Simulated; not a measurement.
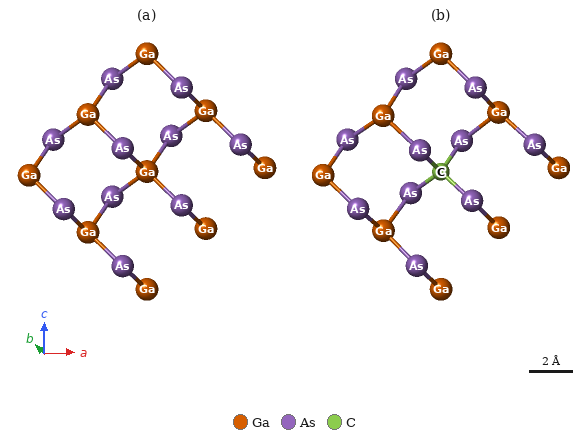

Left: perfect GaAs. Right: the same region with one point defect, after relaxing the atoms in a supercell of 128 sites. A ball-and-stick model of the atoms within 6.0 Å of one point, in a slice 4.2 Å thick across the line of sight, seen slightly off an axis.

All numbers below come from an electronic-structure code, DFT, PBEsol, PAW, plane waves. Set-up: plane-wave cutoff 420 eV; k-point mesh 1 × 1 × 1; mesh shifted by (0.25, 0.25, 0.25); no spin polarisation. Fermi-Dirac smearing of 0.01 eV. A uniform background neutralises the charged cell. The axes drawn are those of the host's conventional cell.

Question: Which defect is it?

Answer: A gallium atom is replaced by carbon.

The charge state of the cell is −1.

Question: How does the lattice respond?

Answer: In the host the Ga atom has 4 As at 2.45 Å; the C atom ends with 4 As at 2.13 to 2.15 Å. Of the host's atoms, an arsenic atom moves furthest from its site, by 0.34 Å.

Limits of the set-up: the cell is charged, on a uniform background, and energies carry no finite-size correction.

Run time: the run behind this (128 atoms in its input, 3 SCF iterations) took 23 s of wall time on one NVIDIA GB300 GPU, with 8 threads of Arm Neoverse V2. The machine was shared with other jobs. The program was a development build.
